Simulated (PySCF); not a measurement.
NF3: geometry relaxation

System: NF3, SMILES FN(F)F.
Method: B3LYP/6-31G*, RKS (PySCF 2.14.0).

The geometry comes from this level: PBE0-D4/def2-TZVP symmetrised.

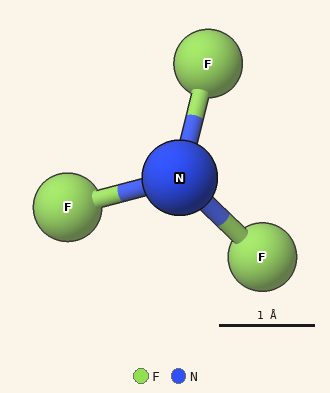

*The input geometry (ball-and-stick view, seen on its broad side).*

Bond lengths as drawn: F–N 1.36 Å.

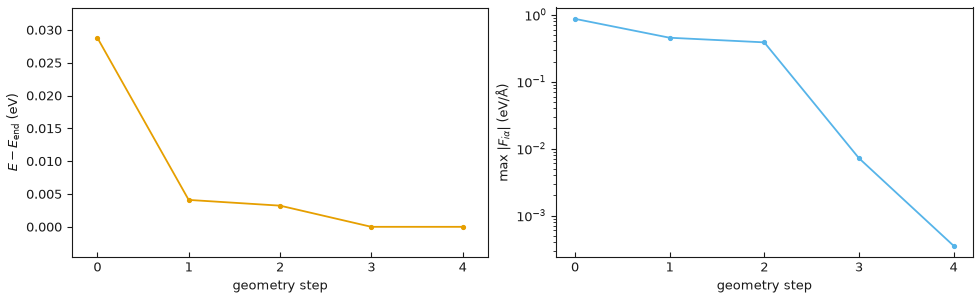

*Progress of the relaxation, step by step (steps are counted from 0).*

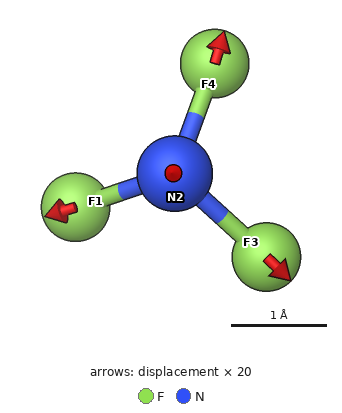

*The starting structure with the displacements as red arrows, magnified 20 times (ball-and-stick view, seen at a tilt). The two geometries are laid on each other by the best rigid fit.*

The largest moves after the best rigid fit, 0.019 Å, are those of F1, F3 and F4. By element the largest moves are F 0.019 Å, N 0.010 Å. Among the contacts that change: F1–N2 1.360 → 1.383 Å. After 4 geometry steps the energy has fallen by 0.029 eV. The largest force component goes from 0.87 to 0.00035 eV/Å. (Atoms are counted from 1 in the order of the input.)

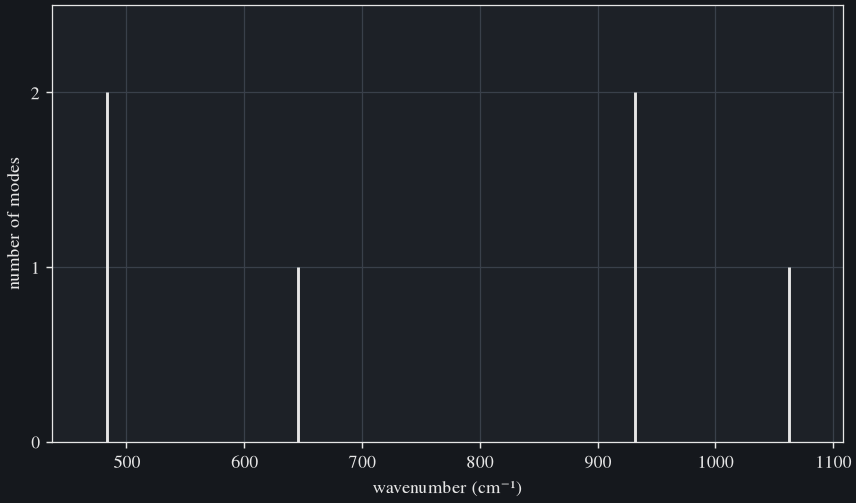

*Harmonic vibrational wavenumbers from the force constants; neighbouring modes closer than 3 cm⁻¹ are counted in one stick.*

6 modes from 483 to 1062 cm⁻¹, none imaginary.

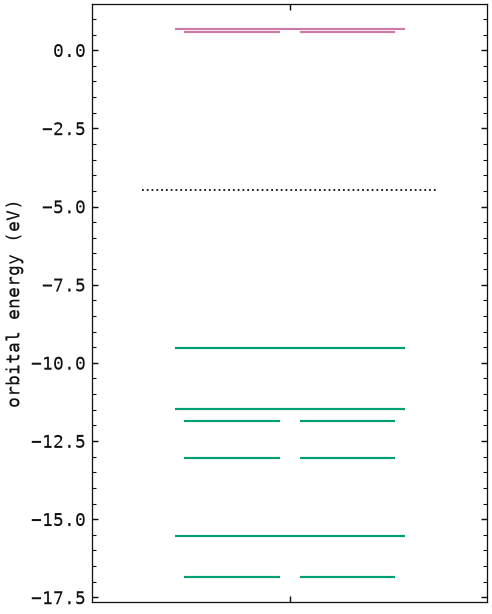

*Orbital energies near the frontier; the dotted line parts filled from empty levels, and levels within 0.02 eV of each other stand side by side.*

Highest filled −9.51 eV, lowest empty 0.59 eV, 10.10 eV apart.

These pictures come from the run below.

The input (run.py):
```python
# FN(F)F
import numpy
from pyscf import gto, dft, symm
from pyscf.hessian import thermo
from pyscf.geomopt.geometric_solver import kernel as optimise

molecule = gto.M(
    atom='geometry.xyz',
    max_memory=1860,
    spin=0,
    verbose=3,
    basis='6-31g*',
)

myscf = dft.RKS(molecule, xc='b3lyp')
myscf.conv_tol = 1e-10
myscf.grids.level = 4
converged, mol_eq = optimise(myscf, maxsteps=80)
print('converged:', converged)
print(mol_eq.tostring())

myscf.reset(mol_eq)
molecule = mol_eq
myscf.kernel()
energy = myscf.e_tot
print('E(%s) = %.9f' % ('B3LYP', energy))
hess = myscf.Hessian().kernel()
modes = thermo.harmonic_analysis(molecule, hess)
print('frequencies (1/cm)', numpy.round(modes['freq_wavenumber'], 1))
symm.geom.TOLERANCE = 1e-3  # for the symmetry number
th = thermo.thermo(myscf, modes['freq_au'], 298.15, 101325)
thermo.dump_thermo(molecule, th)
```

File geometry.xyz:
```
4
F3N
F      0.638974    -0.004904     1.048136
N      0.378275    -0.079337    -0.284966
F     -0.611317    -1.011735    -0.331035
F     -0.306545     1.075116    -0.507007
```

Launch command:
```bash
OMP_NUM_THREADS=1 python run.py
```

What the program printed:
```
#|     Arguments passed to driver run_optimizer():      |#
customengine              <pyscf.geomopt.geometric_solver.PySCFEngine object>
maxiter                   80
----------------------------------------------------------
Custom engine selected.
Bonds will be generated from interatomic distances less than 1.20 times sum of covalent radii
12 internal coordinates being used (instead of 12 Cartesians)
Internal coordinate system (atoms numbered from 1):
Distance 1-2
Distance 2-3
Distance 2-4
Angle 1-2-3
Angle 1-2-4
Angle 3-2-4
Translation-X 1-4
Translation-Y 1-4
Translation-Z 1-4
Rotation-A 1-4
Rotation-B 1-4
Rotation-C 1-4
<class 'geometric.internal.Distance'> : 3
<class 'geometric.internal.Angle'> : 3
<class 'geometric.internal.TranslationX'> : 1
<class 'geometric.internal.TranslationY'> : 1
<class 'geometric.internal.TranslationZ'> : 1
<class 'geometric.internal.RotationA'> : 1
<class 'geometric.internal.RotationB'> : 1
<class 'geometric.internal.RotationC'> : 1
> ===== Optimization Info: ====
> Job type: Energy minimization
> Maximum number of optimization cycles: 80
> Initial / maximum trust radius (Angstrom): 0.100 / 0.300
> Convergence Criteria:
> Will converge when all 5 criteria are reached:
>  |Delta-E| < 1.00e-06
>  RMS-Grad  < 3.00e-04
>  Max-Grad  < 4.50e-04
>  RMS-Disp  < 1.20e-03
>  Max-Disp  < 1.80e-03
> === End Optimization Info ===

Geometry optimization cycle 1
Cartesian coordinates (Angstrom)
 Atom        New coordinates             dX        dY        dZ
   F   0.638974  -0.004904   1.048136   -0.000000  0.000000  0.000000
   N   0.378275  -0.079337  -0.284966    0.000000  0.000000  0.000000
   F  -0.611317  -1.011735  -0.331035    0.000000  0.000000  0.000000
   F  -0.306545   1.075116  -0.507007    0.000000  0.000000  0.000000

WARN: Mole.unit (angstrom) is changed to Bohr

converged SCF energy = -354.065386921151
--------------- RKS_Scanner gradients ---------------
         x                y                z
0 F    -0.0044082975    -0.0007688191    -0.0169230486
1 N    -0.0157628781     0.0032619394     0.0119428224
2 F     0.0121141253     0.0125444479     0.0013284290
3 F     0.0080633171    -0.0150389077     0.0036535002
----------------------------------------------
cycle 1: E = -354.065386921  dE = -354.065  norm(grad) = 0.0363121
Step    0 : Gradient = 1.816e-02/2.004e-02 (rms/max) Energy = -354.0653869212
Hessian Eigenvalues: 5.00000e-02 5.00000e-02 5.00000e-02 ... 5.28405e-01 5.28599e-01 5.28684e-01

Geometry optimization cycle 2
Cartesian coordinates (Angstrom)
 Atom        New coordinates             dX        dY        dZ
   F   0.651432  -0.005580   1.064112    0.012458 -0.000676  0.015976
   N   0.377041  -0.079002  -0.284172   -0.001234  0.000335  0.000794
   F  -0.619591  -1.028972  -0.338124   -0.008274 -0.017237 -0.007089
   F  -0.309760   1.092751  -0.516760   -0.003215  0.017635 -0.009753
converged SCF energy = -354.066294855611
--------------- RKS_Scanner gradients ---------------
         x                y                z
0 F     0.0023929002    -0.0006012918    -0.0029696343
1 N    -0.0088358394     0.0018362020     0.0066764450
2 F     0.0033414822     0.0001519976    -0.0019065606
3 F     0.0031053383    -0.0013902227    -0.0017954267
----------------------------------------------
cycle 2: E = -354.066294856  dE = -0.000907934  norm(grad) = 0.0130594
Step    1 : Displace = 1.764e-02/2.039e-02 (rms/max) Trust = 1.000e-01 (=) Grad = 6.530e-03/1.123e-02 (rms/max) E (change) = -354.0662948556 (-9.079e-04) Quality = 1.013
Hessian Eigenvalues: 4.99996e-02 5.00000e-02 5.00000e-02 ... 5.28478e-01 5.28645e-01 5.53293e-01

Geometry optimization cycle 3
Cartesian coordinates (Angstrom)
 Atom        New coordinates             dX        dY        dZ
   F   0.643069  -0.004484   1.064477   -0.008362  0.001096  0.000365
   N   0.393436  -0.082336  -0.296632    0.016395 -0.003335 -0.012460
   F  -0.623132  -1.023776  -0.332757   -0.003541  0.005196  0.005368
   F  -0.314507   1.089957  -0.510267   -0.004746 -0.002794  0.006494
converged SCF energy = -354.06632697306
--------------- RKS_Scanner gradients ---------------
         x                y                z
0 F    -0.0024961642     0.0005267544     0.0019066964
1 N     0.0075360729    -0.0015834234    -0.0056704783
2 F    -0.0025160225     0.0005047377     0.0018887850
3 F    -0.0025159559     0.0005526475     0.0018713569
----------------------------------------------
cycle 3: E = -354.066326973  dE = -3.21174e-05  norm(grad) = 0.0110403
Step    2 : Displace = 1.272e-02/2.088e-02 (rms/max) Trust = 1.414e-01 (+) Grad = 5.520e-03/9.563e-03 (rms/max) E (change) = -354.0663269731 (-3.212e-05) Quality = 0.112
Hessian Eigenvalues: 4.99987e-02 5.00000e-02 5.00000e-02 ... 5.28480e-01 5.28645e-01 6.44595e-01

Geometry optimization cycle 4
Cartesian coordinates (Angstrom)
 Atom        New coordinates             dX        dY        dZ
   F   0.647219  -0.005134   1.064749    0.004150 -0.000650  0.000272
   N   0.385761  -0.080741  -0.290852   -0.007675  0.001595  0.005780
   F  -0.621797  -1.026566  -0.335612    0.001335 -0.002790 -0.002855
   F  -0.312458   1.091778  -0.513373    0.002048  0.001821 -0.003106
converged SCF energy = -354.066445549245
--------------- RKS_Scanner gradients ---------------
         x                y                z
0 F    -0.0000355454     0.0000153978     0.0000380839
1 N     0.0001402217    -0.0000393851    -0.0000920454
2 F    -0.0000494991     0.0000024667     0.0000315548
3 F    -0.0000485448     0.0000209135     0.0000224967
----------------------------------------------
cycle 4: E = -354.066445549  dE = -0.000118576  norm(grad) = 0.000198466
Step    3 : Displace = 6.071e-03/9.700e-03 (rms/max) Trust = 6.360e-03 (-) Grad = 9.923e-05/1.723e-04 (rms/max) E (change) = -354.0664455492 (-1.186e-04) Quality = 1.022
Hessian Eigenvalues: 4.99978e-02 5.00000e-02 5.00000e-02 ... 5.28478e-01 5.28645e-01 6.40604e-01

Geometry optimization cycle 5
Cartesian coordinates (Angstrom)
 Atom        New coordinates             dX        dY        dZ
   F   0.647200  -0.005312   1.064741   -0.000019 -0.000178 -0.000008
   N   0.385552  -0.080656  -0.290770   -0.000209  0.000085  0.000082
   F  -0.621827  -1.026558  -0.335802   -0.000030  0.000008 -0.000190
   F  -0.312481   1.091889  -0.513261   -0.000023  0.000111  0.000112
converged SCF energy = -354.066445585426
--------------- RKS_Scanner gradients ---------------
         x                y                z
0 F     0.0000007179     0.0000027466    -0.0000038705
1 N     0.0000012862    -0.0000056261     0.0000051972
2 F     0.0000026218    -0.0000011455     0.0000057082
3 F     0.0000019446     0.0000034131    -0.0000068850
----------------------------------------------
cycle 5: E = -354.066445585  dE = -3.61818e-08  norm(grad) = 1.36733e-05
Step    4 : Displace = 1.043e-04/1.720e-04 (rms/max) Trust = 8.994e-03 (+) Grad = 6.837e-06/7.927e-06 (rms/max) E (change) = -354.0664455854 (-3.618e-08) Quality = 0.932
Hessian Eigenvalues: 4.99978e-02 5.00000e-02 5.00000e-02 ... 5.28478e-01 5.28645e-01 6.40604e-01
Converged! =D

converged: True
F           0.64719997       -0.00531166        1.06474084
N           0.38555163       -0.08065600       -0.29077014
F          -0.62182733       -1.02655799       -0.33580161
F          -0.31248131        1.09188855       -0.51326111
converged SCF energy = -354.066445585435
E(B3LYP) = -354.066445585
frequencies (1/cm) [ 483.3  483.4  645.5  931.5  931.7 1062.3]
temperature 298.1500 [K]
pressure 101325.00 [Pa]
Rotational constants [GHz] 10.52116 10.52089 5.76413
Symmetry number 3
Zero-point energy (ZPE) 0.01034 [Eh]   27141.027 [J/mol]
                           tot       elec      trans        rot        vib
Entropy [J/mol/K]       260.869      0.000    161.909     90.179      8.781
Cv [J/mol/K]             44.782      0.000     12.472     12.472     19.839
Cp [J/mol/K]             53.096      0.000     20.786     12.472     19.839
Internal energy [J/mol]                      3718.434   3718.434  29070.084
Internal energy [Eh]   -354.05254  -354.06645
Enthalpy [J/mol]                             6197.391   3718.434  29070.084
Enthalpy [Eh]          -354.05160
Gibbs free energy [J/mol]                  -42075.787 -23168.354  26451.924
Gibbs free energy [Eh] -354.08122
```

Trajectory as extended XYZ (Å, eV, eV/Å), 5 frames, from step=0 to step=4:
```
4
Properties=species:S:1:pos:R:3:forces:R:3 step=0 energy=-9634.61000
F     0.6390   -0.0049    1.0481    0.2267   0.0395   0.8702
N     0.3783   -0.0793   -0.2850    0.8106  -0.1677  -0.6141
F    -0.6113   -1.0117   -0.3310   -0.6229  -0.6451  -0.0683
F    -0.3065    1.0751   -0.5070   -0.4146   0.7733  -0.1879
4
Properties=species:S:1:pos:R:3:forces:R:3 step=1 energy=-9634.63471
F     0.6514   -0.0056    1.0641   -0.1230   0.0309   0.1527
N     0.3770   -0.0790   -0.2842    0.4544  -0.0944  -0.3433
F    -0.6196   -1.0290   -0.3381   -0.1718  -0.0078   0.0980
F    -0.3098    1.0928   -0.5168   -0.1597   0.0715   0.0923
4
Properties=species:S:1:pos:R:3:forces:R:3 step=2 energy=-9634.63558
F     0.6431   -0.0045    1.0645    0.1284  -0.0271  -0.0980
N     0.3934   -0.0823   -0.2966   -0.3875   0.0814   0.2916
F    -0.6231   -1.0238   -0.3328    0.1294  -0.0260  -0.0971
F    -0.3145    1.0900   -0.5103    0.1294  -0.0284  -0.0962
4
Properties=species:S:1:pos:R:3:forces:R:3 step=3 energy=-9634.63881
F     0.6472   -0.0051    1.0647    0.0018  -0.0008  -0.0020
N     0.3858   -0.0807   -0.2909   -0.0072   0.0020   0.0047
F    -0.6218   -1.0266   -0.3356    0.0025  -0.0001  -0.0016
F    -0.3125    1.0918   -0.5134    0.0025  -0.0011  -0.0012
4
Properties=species:S:1:pos:R:3:forces:R:3 step=4 energy=-9634.63881
F     0.6472   -0.0053    1.0647    0.0000  -0.0001   0.0002
N     0.3856   -0.0807   -0.2908   -0.0001   0.0003  -0.0003
F    -0.6218   -1.0266   -0.3358   -0.0001   0.0001  -0.0003
F    -0.3125    1.0919   -0.5133   -0.0001  -0.0002   0.0004
```

Key numbers:

```csv
quantity,value
outcome,converged
total energy,−354.066446 hartree
basis functions,56
HOMO,−9.51 eV
LUMO,0.59 eV
zero-point energy,0.010337 hartree
dipole moment,0.09 D
"wavenumbers, lowest and highest",483 and 1062 cm⁻¹
hardware,"1 thread of Arm Neoverse V1, 24 GiB of memory available, shared host"
wall time,1.7 min
peak memory,0.8 GiB
```
